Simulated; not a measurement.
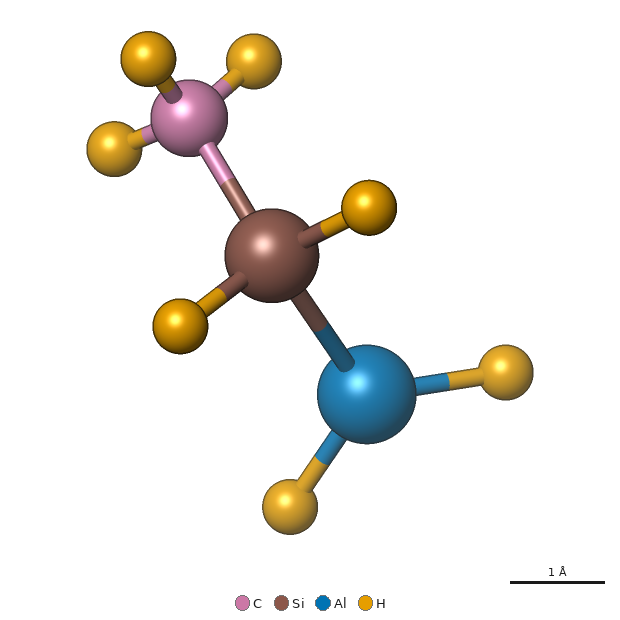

The picture shows the input geometry.

Input file:

```yaml
crystal:
  periodic: [false, false, false]
  atoms:
    - {symbol: C, position_ang: [-1.221286, 0.707112, -0.748259]}
    - {symbol: Si, position_ang: [-0.100403, -0.747060, -0.306202]}
    - {symbol: Al, position_ang: [1.679258, -0.115928, 1.274173]}
    - {symbol: H, position_ang: [-1.995604, 0.390452, -1.450351]}
    - {symbol: H, position_ang: [-0.651864, 1.514398, -1.214007]}
    - {symbol: H, position_ang: [-1.713706, 1.107572, 0.140571]}
    - {symbol: H, position_ang: [0.492808, -1.292136, -1.564652]}
    - {symbol: H, position_ang: [-0.941449, -1.840730, 0.267453]}
    - {symbol: H, position_ang: [1.452977, -0.204331, 2.847189]}
    - {symbol: H, position_ang: [3.082370, 0.429549, 0.757185]}
basis:
  gaussian: {orbitals: def2-SVP}
hamiltonian: {xc: {name: revPBE}}
md: {timestep: 1 fs, n_steps: 20, ensemble: nvt_langevin, temperature: 700, initial_velocities: maxwell_boltzmann, friction: 0.01, seed: 554}
```

Command:

```sh
dft run in.yaml --threads 2 --pin off --events-out ev --progress --plain --max-ram 4352MiB
```

Output (its end):

```
mean field -15615.88452424 eV, -573.8731714392 hartree, gradient 1.7e-5 eV, S^2 0.000000; 1 other end points of the search recorded, 0 dependent functions left out
the calculation of the forces begins
reference -15615.88457731 eV, -573.8731733896 hartree; 20, 20 occupied and 65, 65 virtual orbitals, 953 factors
md step    20: t =    20.00 fs  T =   385.1 K  F+E_penalty+E_count = -15615.88452424 eV  E_kin = 0.497752 eV  (26 SCF iters)
Total energy: -15615.88457731 eV, -573.8731733896 hartree
Atom 0 at    -1.305747     0.817541    -0.743306 Å, force     1.632232    -1.063421    -1.749911 eV/Å
Atom 1 at    -0.168752    -0.710087    -0.229086 Å, force     1.472046     1.970049    -1.656173 eV/Å
Atom 2 at     1.753541    -0.237263     1.215887 Å, force     0.329798     0.133901    -1.341048 eV/Å
Atom 3 at    -2.025107     0.329950    -1.408149 Å, force    -0.716144    -0.159730    -0.097362 eV/Å
Atom 4 at    -0.841414     1.585263    -1.412206 Å, force     0.227876    -0.185512     0.460862 eV/Å
Atom 5 at    -1.787344     1.286190     0.074171 Å, force    -0.829444     0.711558     1.403898 eV/Å
Atom 6 at     0.300286    -1.479892    -1.470524 Å, force    -0.162216     0.297017     0.136152 eV/Å
Atom 7 at    -0.993115    -1.593432     0.436716 Å, force    -1.862885    -1.865660     1.394811 eV/Å
Atom 8 at     1.474185     0.306702     2.616413 Å, force    -0.024398     0.275161     1.163363 eV/Å
Atom 9 at     3.218836    -0.171164     0.514931 Å, force    -0.066865    -0.113363     0.285409 eV/Å
Dipole moment:    -0.087540     0.024127     0.050964 e Å
```

The calculation finished and met its thresholds.

A run of the calculation behind this (10 atoms in its input) took 28 s on 2 threads of Arm Neoverse V1. The host was shared, and the program was a development build.
